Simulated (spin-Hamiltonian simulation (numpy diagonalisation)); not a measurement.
# χT and magnetisation of V³⁺

Computed from a spin Hamiltonian for V³⁺ in a powder, as isolated centres without exchange between them. Spin S = 1; g = 1.9523, 1.9657 and 1.9502 along x, y and z; D = −29200 MHz. χ is taken as moment over field at 0.1 T.

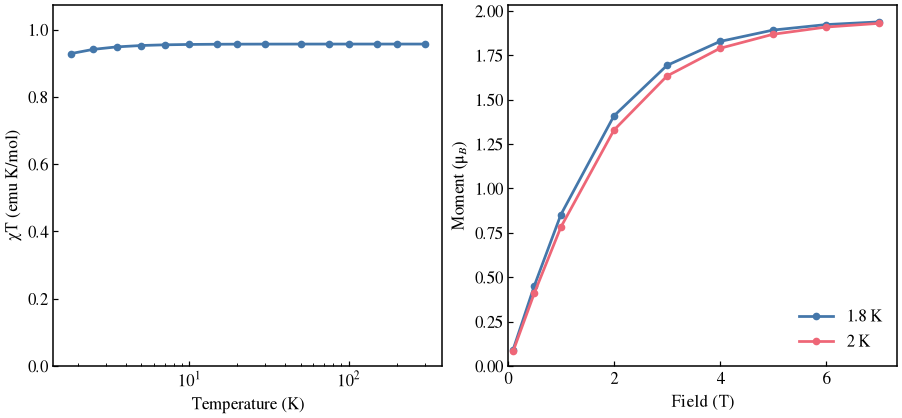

At 300 K χT is 0.957 emu K/mol, an effective moment of 2.77 μ_B. Free spins with S = 1 and these g values give the same: N_A μ_B² g² S(S + 1)/3k_B = 0.957. On cooling to 1.8 K it falls by 3.0 %. Saturation in the field of 0.1 T would account for 0.1 %; the rest comes from the zero-field splitting, which leaves mainly its lowest levels filled. At 1.8 K and 7 T the moment is 1.94 μ_B, close to the saturation value g S = 1.96 μ_B.
